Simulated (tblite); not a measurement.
**Run report: Si$_{3}$H$_{7}$, polarizability calculation**

The run: polarizability calculation of Si$_{3}$H$_{7}$, multiplicity 2, SMILES [SiH3][SiH][SiH3]. Method and program: GFN1-xTB, U-SCC (tblite 0.8.0).

The geometry comes from this level: PBE0-D4/def2-TZVP.

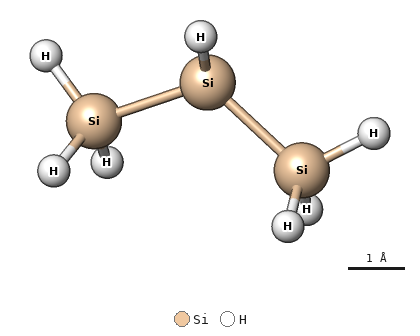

*The structure (ball-and-stick view, seen at a tilt).*

Bond lengths as drawn: H–Si 1.49 Å and Si–Si 2.32 Å.

**Summary**

| quantity | value |
| --- | --- |
| outcome | converged |
| total energy | −9.250753 hartree |
| basis functions | 41 |
| largest force | 0.530 eV/Å |
| dipole moment | 0.34 D |
| hardware | 1 thread of Intel Xeon @ 2.50GHz (Skylake/Cascade Lake), 189 GiB of memory available, shared host |
| wall time | 0.61 s |
| peak memory | 0.068 GiB |

**Input file (script.py)**
```python
import json
import numpy as np
from tblite.interface import Calculator
from tblite.library import ffi
from tblite.interface import symbols_to_numbers

symbols = list(map(str, np.loadtxt("start.xyz", skiprows=2, usecols=0, dtype=str, ndmin=1)))
numbers = np.array(symbols_to_numbers(symbols))
positions = np.loadtxt("start.xyz", skiprows=2, usecols=(1, 2, 3), ndmin=2) / 0.52917721

def dipole(field):
    tb = Calculator("GFN1-xTB", numbers, positions, charge=0, uhf=1)
    tb.set("verbosity", 0)
    tb.set("accuracy", 0.01)
    tb.add("spin-polarization", 1.0)
    tb.add("electric-field", ffi.new("double[3]", list(field)))
    return tb.singlepoint()

F = 0.001  # field step, atomic units
res = dipole([0.0, 0.0, 0.0])
alpha = np.array([(dipole(F * v).get('dipole') - dipole(-F * v).get('dipole')) / (2 * F) for v in np.eye(3)])
print(f"E = {res.get('energy'):.8f} Eh")
print("polarizability tensor (bohr^3)")
for row in alpha:
    print("".join(f"{v:12.4f}" for v in row))
w = np.linalg.eigvalsh((alpha + alpha.T) / 2)
print("principal values", np.round(w, 3), " isotropic %.3f" % w.mean())
out = {k: np.asarray(res.get(k)).tolist() for k in ("energy", "gradient", "charges", "dipole", "orbital-energies", "orbital-occupations")}
out.update(symbols=symbols, positions=(positions * 0.529177210903).tolist(), alpha=alpha.tolist())
json.dump(out, open("results.json", "w"))
```

**File start.xyz**
```
10
start geometry
Si    -1.326900     0.854900    -1.209200
Si     0.719400    -0.131600    -0.719600
Si     1.000400    -1.003300     1.416100
H     -2.411900    -0.065200    -0.777100
H     -1.443700     1.089800    -2.673000
H     -1.505500     2.157900    -0.508900
H      1.885800     0.672200    -1.184600
H     -0.178100    -1.849500     1.741300
H      1.115000     0.064100     2.449300
H      2.228500    -1.840300     1.468800
```

Launched with:
```bash
python script.py
```

**What the program printed**
```
E = -9.25075275 Eh
polarizability tensor (bohr^3)
    138.5959    -17.6520     13.2207
    -17.6520    123.0324    -15.8973
     13.2212    -15.8972    144.6282
principal values [110.028 128.627 167.602]  isotropic 135.419
```

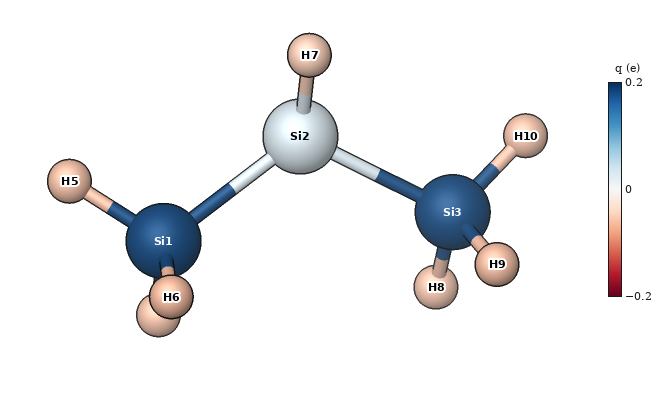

*Mulliken charges, as the colour of each atom (ball-and-stick view, seen at a tilt; atoms are numbered from 1 in the order of the input).*

By element: Si +0.03 to +0.19 and H −0.06 to −0.05 e.
